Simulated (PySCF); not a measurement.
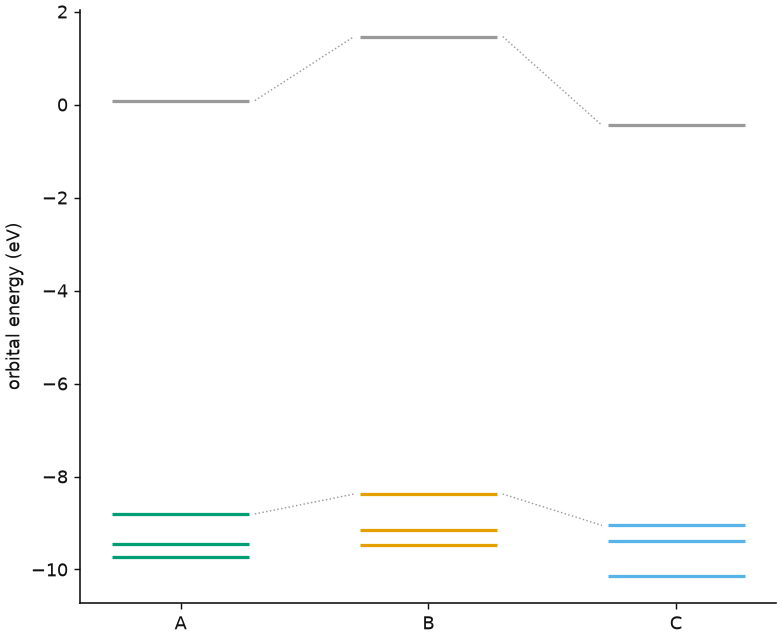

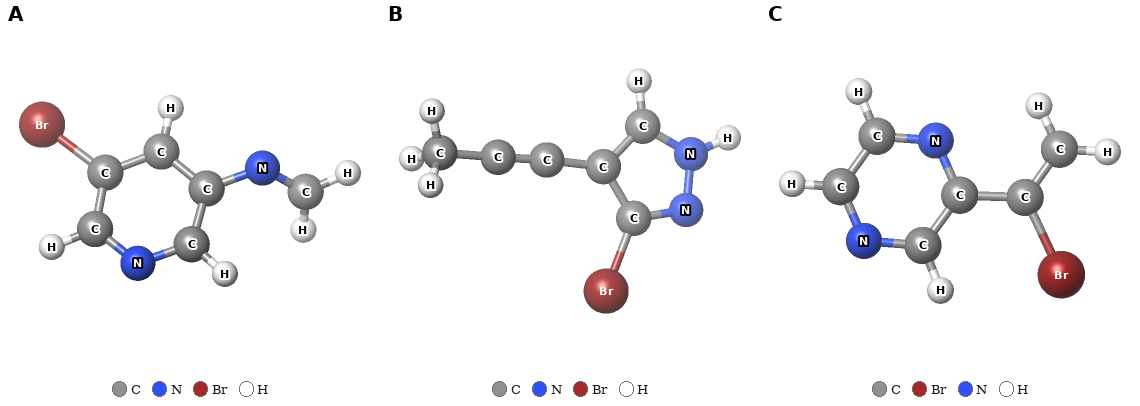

Related molecules: A is C₆H₅BrN₂, SMILES C=Nc1cncc(Br)c1; B is C₆H₅BrN₂, SMILES CC#Cc1c[nH]nc1Br; C is C₆H₅BrN₂, SMILES C=C(Br)c1cnccn1. Frontier orbital energies, ωB97X-D/def2-SVPD in PySCF, at a GFN2-xTB geometry (no frequency check); drawn are at most three filled levels and, in grey, the LUMO with any level within 0.03 eV of it; dotted lines join the HOMOs and the LUMOs.

**What does the change do to the frontier levels?**

From A to B the HOMO rises by 0.43 eV and the LUMO rises by 1.38 eV, so the separation goes from 8.89 to 9.84 eV. From A to C the HOMO falls by 0.24 eV and the LUMO falls by 0.53 eV, so the separation goes from 8.89 to 8.60 eV.

Limits of at least one run: empty levels above zero depend strongly on the basis; one conformer of a flexible molecule; spin-orbit coupling is left out, and with Br it can shift these levels and split any degenerate set; the tight-binding geometry is rougher than a DFT one and adds to the error.

Cost: 3 timed runs behind this (TDDFT wB97X-D/def2-SVPD; inputs of 14 atoms) needed 63 to 76 s of wall time each, on one thread of Arm Neoverse V1. The hosts were shared, so the times are rough.
